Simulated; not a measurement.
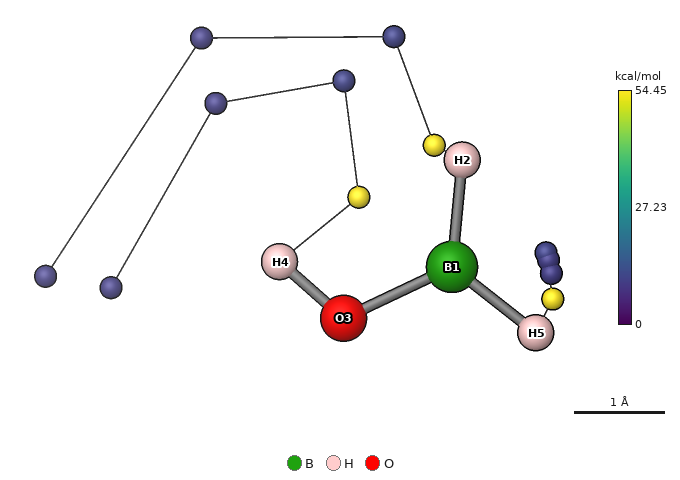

A search for the minimum-energy path of BH3O by the nudged elastic band. Images are numbered from 0 (start) to 4 (end). The start is drawn whole; smaller spheres mark the moving atoms (H) in the later images, joined by lines and coloured by the energy of the image relative to the start. Style: ball-and-stick. Shown face on.

Computed with RKS BLYP-D4/pcseg-2. Run with 3 movable images; climbing image.

Question: What moves, how far, and at what cost in energy?

Answer: Breaking: B1–H2 (1.20 → 1.44 at the top → 4.55 Å), O3–H4 (0.96 → 1.36 at the top → 2.65 Å). Forming: H2–H4 (2.35 → 1.03 at the top → 0.75 Å). The energy climbs by 54.5 kcal/mol to image 1 and then falls by 44.5 kcal/mol, so the end point sits at +10.0 kcal/mol. The band converged in 22 iterations. The largest component of the band force went from 13 to 0.03 eV/Å. The climbing image converged on the top of the path. Its curvatures weren't checked. The largest force component is 0.50 eV/Å at the start and 0.70 eV/Å at the end; unless such forces sit on atoms held in place, that end is no minimum, and the barrier measured from it can be far off.

Cost: 58 s on 2 threads of Arm Neoverse V2, on a shared host.
